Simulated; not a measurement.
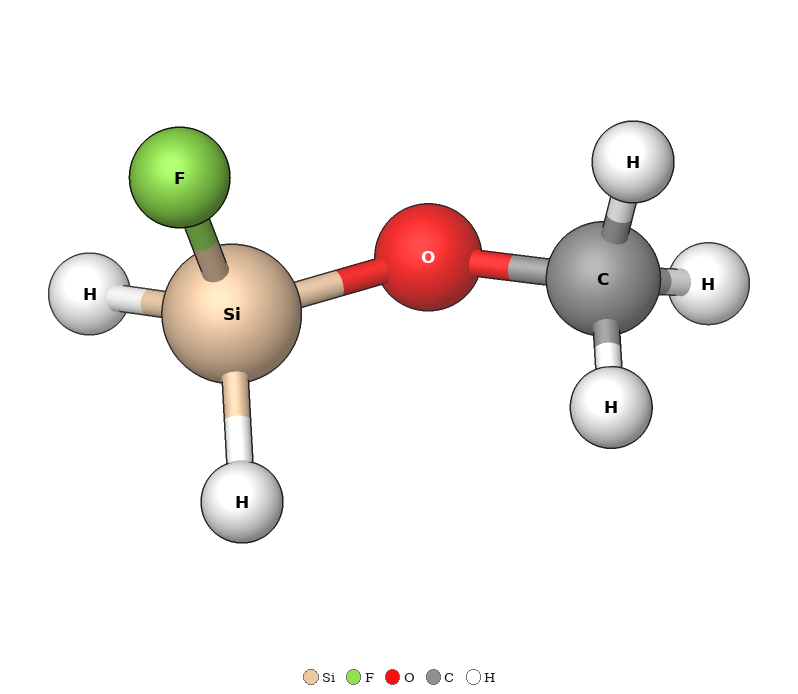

Ball-and-stick drawing of a structure. Every bond is drawn as one stick, whatever its order.

The computed structure is the end point of a PBE0-D4/def2-TZVP optimisation.

Which formula does it have?

CH5FOSi, 9 atoms: 1 carbon, 5 hydrogen, 1 fluorine, 1 oxygen and 1 silicon.

How many atoms are distinct by symmetry?

9: 1 Si, 1 F, 1 O, 1 C, 1 H, 1 H, 1 H, 1 H, 1 H.

The parts below concern this one geometry. Atoms keep their numbers from picture to picture.

### Geometry

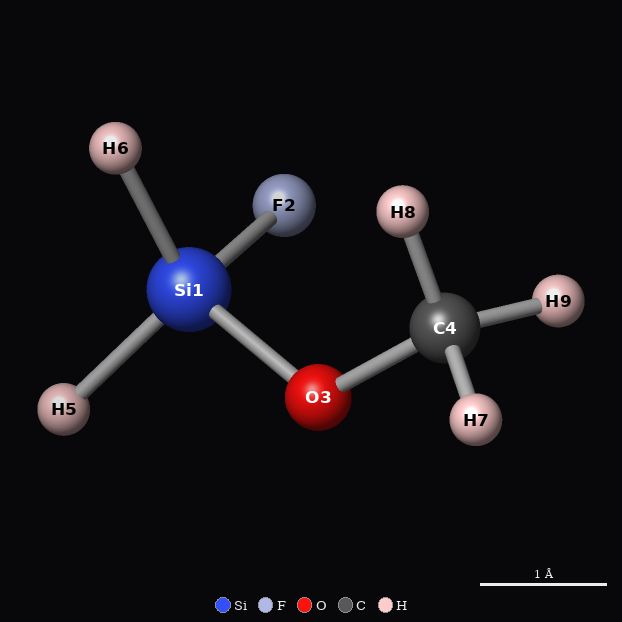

Numbered structure.

Give the bond lengths.

```
  bond  length (Å)
Si1–F2       1.598
Si1–O3       1.623
Si1–H5       1.474
Si1–H6       1.483
 O3–C4       1.412
 C4–H7       1.091
 C4–H8       1.096
 C4–H9       1.093
```

### Vibrations

Harmonic vibrations computed with RKS PBE0-D4/def2-TZVP at a stationary point of the same level.

How many vibrational modes are there, and where do they lie?

21 modes: 83, 96, 207, 338, 699, 755, 782, 876, 952, 961, 1158, 1184, 1224, 1483, 1492, 1502, 2234, 2286, 3024, 3096, 3130 cm⁻¹.

### Dipole moment

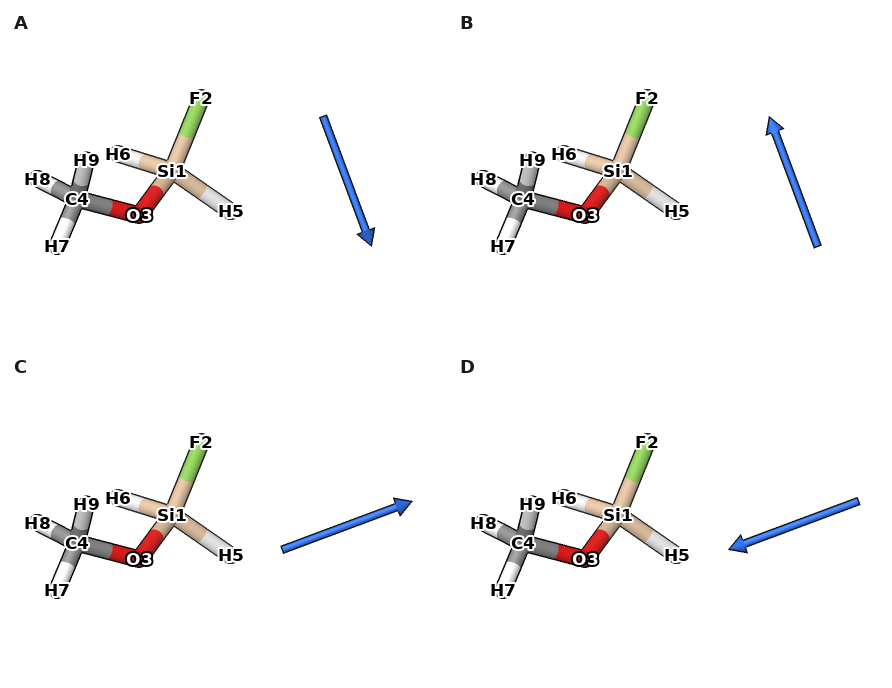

The same molecule four times, each with an arrow. Properties computed with RKS PBE0-D4/def2-TZVP.

Which arrow points along the dipole moment, from the negative to the positive end?

D. The dipole moment is 1.61 D; it points from the side of F2 to the side of H7, H8 (the outermost atoms at the two ends).

### Charges

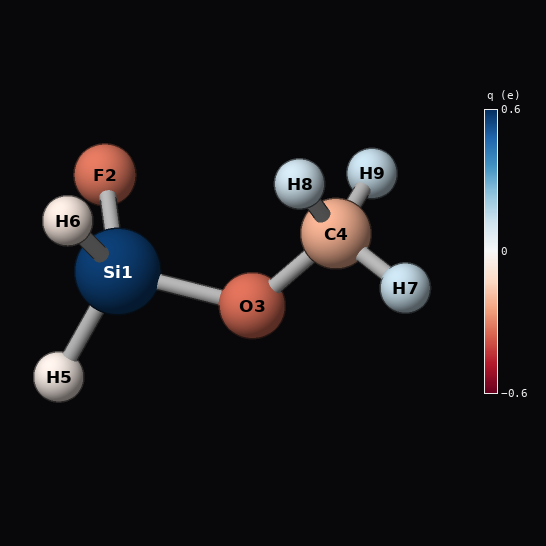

Atoms are coloured by their Mulliken charges. Method: RKS PBE0-D4/def2-TZVP.

Give the Mulliken charges atom by atom.

```tsv
atom	value (e)
Si1	0.57
F2	−0.32
O3	−0.33
C4	−0.21
H5	−0.04
H6	−0.06
H7	0.13
H8	0.12
H9	0.13
```

Mulliken values depend strongly on the basis set and can even reverse the polarity of a bond.

Wall-clock times with 9 atoms in the input: PBE0-D4/def2-TZVP relaxation, 13 s; PBE0-D4/def2-TZVP vibrational analysis, 63 s. They ran on 4 threads of Arm Neoverse V1. Launch command: `dft run in.yaml --threads 4 --pin off --events-out ev --progress --plain --max-ram 9574MiB`. Each time covers all that its run computed. The hosts were shared, and the program was a development build.
